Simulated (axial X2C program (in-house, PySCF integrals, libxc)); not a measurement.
## Run report: DbGe, relativistic diatomic calculation

- system: DbGe, single determinant with M_S = 3/2 and |Λ| = 3.
- method: PBE, spin-free X2C-1e, Db dyall-v2z, Ge dyall-v2z (cores contracted) (axial X2C program (in-house, PySCF integrals, libxc))

## Input file
```
{"zs": [105, 32], "q": 0, "bas": ["dyall-v2z", "dyall-v2z"], "levels": ["PBE0", "HF", "PBE", "PBEsol"], "cc": false, "r0": 2.7, "npts": 10, "nst": 2, "ntry": 6}
```

The line is the task of a batch: nuclear charges, charge, bases, the levels to run, a first guess of the distance and further settings. This report covers PBE without spin-orbit coupling. The log is that of the reference distance 2.446 Å.

The run was one of a batch that the task file lists, launched with:
```bash
python <driver script> task.json out
```

## The program's output
```
spin-free X2C-1e  PBE
basis functions 216  fitting functions 1276  grid points 5802
iter        total energy     max residual
   1     -41621.943213221     5.99e-01
   2     -41621.949717241     9.20e-03
   3     -41621.925037219     3.12e-02
   4     -41621.930418758     2.52e-02
   5     -41621.951483935     1.15e-03
   6     -41621.951519747     2.11e-04
   7     -41621.951519674     2.40e-04
   8     -41621.951520863     3.91e-05
   9     -41621.951520893     2.17e-05
  10     -41621.951520904     1.12e-05
  11     -41621.951520907     1.67e-06
  12     -41621.951520907     3.41e-07
converged
one-electron -57748.79999309  Coulomb 16110.01757344  exact exchange 0.00000000  xc functional -710.08464855  nuclear repulsion 726.91554730
```

## The points of the curve

| R (Å) | E (hartree) | dipole (D; origin at the first atom, positive when the second is positive) | highest filled (eV) | lowest empty (eV) |
| --- | --- | --- | --- | --- |
| 2.226 | −41621.929843 | −2.27 | −3.67 | −4.39 |
| 2.299 | −41621.941960 | −2.33 | −3.67 | −4.26 |
| 2.373 | −41621.948776 | −2.37 | −3.69 | −4.14 |
| 2.446 | −41621.951521 | −2.39 | −3.70 | −4.04 |
| 2.532 | −41621.950907 | −2.39 | −3.72 | −3.93 |
| 2.617 | −41621.947343 | −2.38 | −3.74 | −3.84 |
| 2.727 | −41621.939917 | −2.35 | −3.74 | −3.76 |
| 2.862 | −41621.928394 | −2.28 | −3.64 | −3.79 |

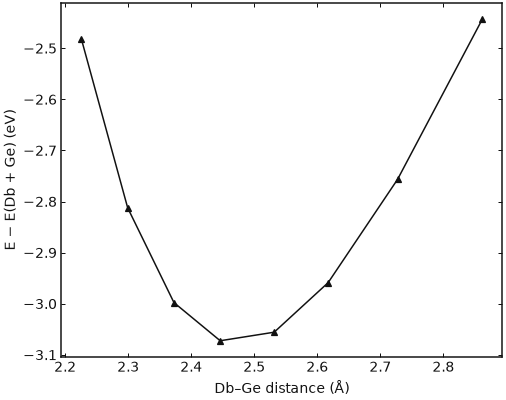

Figure 1. Energy at 8 bond lengths, for one set of occupations held fixed; the line joins the points. A polynomial of degree 6 through 8 points gives rₑ = 2.473 Å, ωₑ = 254.9 cm⁻¹, ωₑxₑ = 0.53 cm⁻¹ and Bₑ = 0.04757 cm⁻¹. The minimum lies 3.08 eV below Db + Ge, each computed as one determinant at the same level.

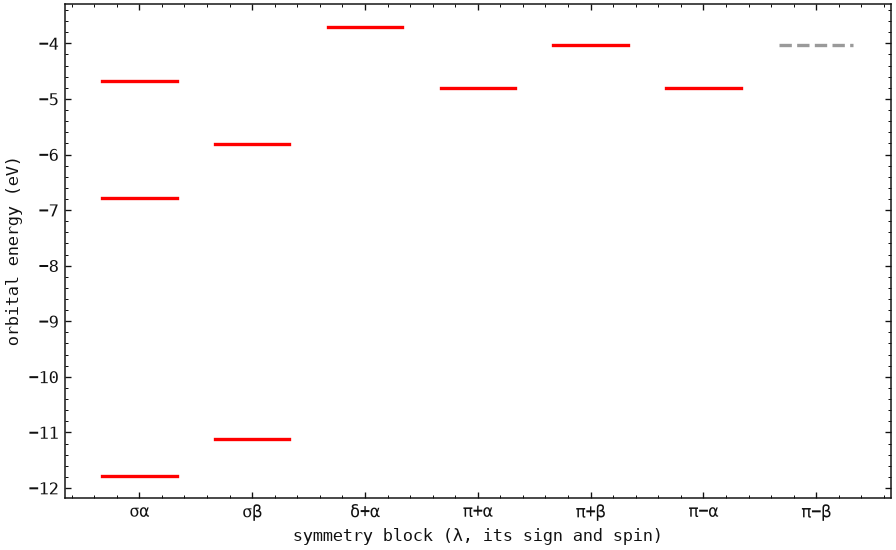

Figure 2. Orbital energies near the frontier at 2.45 Å, filled (solid) and empty (dashed); a label such as π−α means λ = −1 and α spin. The highest filled orbital (δ+α; 100 % Db d) lies at −3.70 eV, the lowest empty one (π−β; 48 % Db d, 46 % Ge p) at −4.04 eV.

## Key numbers

```
                    quantity                      value
                     outcome                  converged
              bond length rₑ                    2.473 Å
                          ωₑ                 254.9 cm⁻¹
       energy at the minimum       −41621.95171 hartree
   depth below the fragments                    3.08 eV
largest ⟨S²⟩ along the curve                       3.80
                    hardware  1 CPU thread, shared host
                   wall time                      5.6 s
```

## Notes

Limits: 8 of the 10 points asked for were kept; at every distance an empty level lies below a filled one, since the occupations are held fixed.
